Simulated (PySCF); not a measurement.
# One shape, several levels: the pair PH2···PH2

Wanted: a comparison of 6 runs (B2PLYP/STO-6G, B3LYP/STO-6G, wB97X-V/STO-6G, CCSDTQ/STO-6G, CCSD(T)/STO-6G, UCCSD(T)/STO-6G) of the pair PH2···PH2. 

The calculation is run with PySCF 2.14.0.

2 further runs of the same task are left out: 2 set aside as unsound or not needed.

**1. The system as given**

P2H4: 6 atoms, total charge 0, spin state singlet. The P1–P2 distance was set to 3.876 Å, away from the relaxed value.

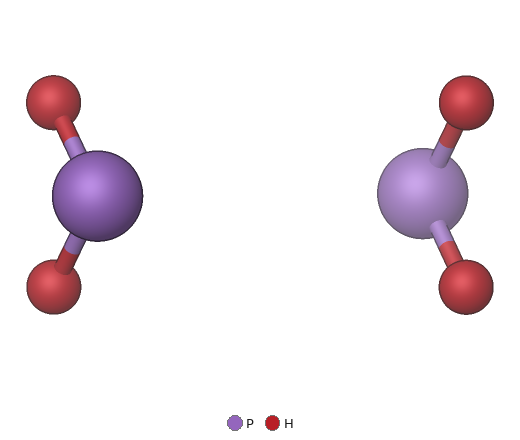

The structure, seen from a chosen angle (phosphorus purple, hydrogen red).

**2. The energy at B2PLYP/STO-6G (run 1)**

Contents of mol.xyz:

```xyz
6

P     -0.736485    -0.453260    -2.663940
P      0.283570     0.173040     1.022920
H     -2.091405    -0.214080    -2.424850
H     -0.895105    -1.827930    -2.484510
H      1.639250    -0.062150     0.789640
H      0.440080     1.549300     0.844850
```

Contents of job.py:

```python
from pyscf import gto, dft, mp

mol = gto.M(
    atom='mol.xyz',
    verbose=3,
    basis='sto-6g',
    charge=0,
    spin=0,
    max_memory=1860,
)

calc0 = dft.RKS(mol)
calc0.xc = '0.53*HF + 0.47*B88, 0.73*LYP'
calc0.conv_tol = 1e-10
calc0.grids.level = 5
calc0.kernel()
if not calc0.converged:
    calc0 = calc0.newton().run(calc0.mo_coeff, calc0.mo_occ)

pt = mp.MP2(calc0, frozen=10).run()
energy = calc0.e_tot + 0.27 * pt.e_corr
print('PT2 part  %.8f' % (0.27 * pt.e_corr))
print(f'total energy: {energy:.8f} hartree')
```

On the command line:

```sh
$ OMP_NUM_THREADS=1 python job.py
```

The log of the run:

```text
converged SCF energy = -682.098335566199
E(RMP2) = -682.363157158255  E_corr = -0.264821592056111
E(SCS-RMP2) = -682.409254508706  E_corr = -0.310918942506658
PT2 part  -0.07150183
total energy: -682.16983740 hartree
```

Wall time 3.9 s (1 thread of Arm Neoverse V1, shared host); peak memory 0.21 GiB.

**3. The energy at B3LYP/STO-6G (run 2)**

Contents of job.py:

```python
from pyscf import gto, dft

molecule = gto.M(
    atom='''
P     -0.736485    -0.453260    -2.663940
P      0.283570     0.173040     1.022920
H     -2.091405    -0.214080    -2.424850
H     -0.895105    -1.827930    -2.484510
H      1.639250    -0.062150     0.789640
H      0.440080     1.549300     0.844850
''',
    max_memory=1860,
    charge=0,
    basis='sto-6g',
    verbose=3,
    spin=0,
)

ks = dft.RKS(molecule, xc='b3lyp')
ks.grids.level = 5
ks.conv_tol = 1e-10
ks.kernel()
if not ks.converged:
    ks = ks.newton().run(ks.mo_coeff, ks.mo_occ)

e_final = ks.e_tot
print('E = %.10f Eh' % e_final)
```

On the command line:

```sh
$ OMP_NUM_THREADS=1 python job.py
```

The log of the run:

```text
converged SCF energy = -682.501295731734
E = -682.5012957317 Eh
```

Run time: 4.2 s. Hardware: 1 thread of Arm Neoverse V1, shared host; peak memory 0.21 GiB.

Runs 3 to 5 aren't shown in full; the table further down has their settings and results.

**4. The energy at UCCSD(T)/STO-6G (run 6)**

Contents of run.py:

```python
from pyscf import gto, scf, cc

molecule = gto.M(
    atom='''
P     -0.736485    -0.453260    -2.663940
P      0.283570     0.173040     1.022920
H     -2.091405    -0.214080    -2.424850
H     -0.895105    -1.827930    -2.484510
H      1.639250    -0.062150     0.789640
H      0.440080     1.549300     0.844850
''',
    verbose=4,
    max_memory=1860,
    basis='sto-6g',
)

calc0 = scf.UHF(molecule)
calc0.conv_tol = 1e-10
calc0.kernel()
if not calc0.converged:
    calc0 = calc0.newton().run(calc0.mo_coeff, calc0.mo_occ)
for _ in range(3):
    mo, _, stable, _ = calc0.stability(return_status=True)
    if stable:
        break
    calc0.kernel(calc0.make_rdm1(mo, calc0.mo_occ))

mycc = cc.CCSD(calc0, frozen=10)
mycc.kernel()
e_t = mycc.ccsd_t()
energy = mycc.e_tot + e_t
print('E = %.10f Eh' % energy)
```

On the command line:

```sh
$ OMP_NUM_THREADS=1 python run.py
```

The log of the run:

```text
PySCF version 2.14.0

[... 94 lines left out ...]
converged SCF energy = -681.155779635736  <S^2> = 3.4177106e-12  2S+1 = 1
[... 60 lines left out ...]
converged SCF energy = -681.318341825823  <S^2> = 1.0082151  2S+1 = 2.2434037
[... 14 lines left out ...]
Init t2, MP2 energy = -0.0545717613369949
[... 25 lines left out ...]
UCCSD converged
[... 2 lines left out ...]
E = -681.4025173608 Eh
```

Run time: 1.4 s. Hardware: 1 thread of Arm Neoverse V1, shared host; peak memory 0.12 GiB.

**5. All runs side by side**

| run | level | frozen core orbitals | nlc grid | energy (Eh) | dipole moment (D) of the reference | HOMO energy (eV) | LUMO energy (eV) | wall time |
| --- | --- | --- | --- | --- | --- | --- | --- | --- |
| 1 | B2PLYP/STO-6G | 10 | – | -682.169837 | 0.00 | -2.46 | 0.35 | 3.9 s |
| 2 | B3LYP/STO-6G | – | – | -682.501296 | 0.00 | -2.16 | -0.71 | 4.2 s |
| 3 | wB97X-V/STO-6G | – | 1 | -682.342721 | 0.00 | -3.69 | 0.92 | 27 s |
| 4 | CCSDTQ/STO-6G | 10 | – | -681.403413 | 0.00 | -2.84 | 1.95 | 18 s |
| 5 | CCSD(T)/STO-6G | 10 | – | -681.403983 | 0.00 | -2.84 | 1.95 | 1.3 s |
| 6 | UCCSD(T)/STO-6G | 10 | – | -681.402517 | 0.00 | -7.51 | 6.79 | 1.4 s |

**6. Summary of results**

| quantity | value |
| --- | --- |
| run 6: total energy | -681.40252 Eh |
| run 6: dipole moment (Hartree–Fock density) | 0.00 D |
| run 6: HOMO energy (Hartree–Fock orbitals) | -7.51 eV |
| run 6: LUMO energy (Hartree–Fock orbitals) | 6.79 eV |
| run 6: HOMO–LUMO gap (Hartree–Fock orbitals) | 14.30 eV |
| run 6: correlation energy (10 core orbitals frozen) | -84.2 mEh |
| run 6: (T) correction | -0.13 mEh |
| run 6: ⟨S²⟩ of the reference determinant | 1.008 |
| run 6: T1 diagnostic | 0.006 |

What this shows: Over runs 1, 2, 3 the HOMO–LUMO gap runs from 1.45 eV (B3LYP/STO-6G) to 4.61 eV (wB97X-V/STO-6G). Totals of different functionals can't be ranked against each other. In runs 1, 2, 3, 4, 5, 6 the basis is minimal, so the values are rough. In runs 1, 2, 3, 5 a closed-shell determinant meets a far-stretched bond, which it describes badly. Spin contamination of the reference: run 6 ⟨S²⟩ = 1.01. Where it is this large, the reference is a mixture of spin states, and values that rest on it are in doubt. All runs together took 56 s, the longest 27 s.
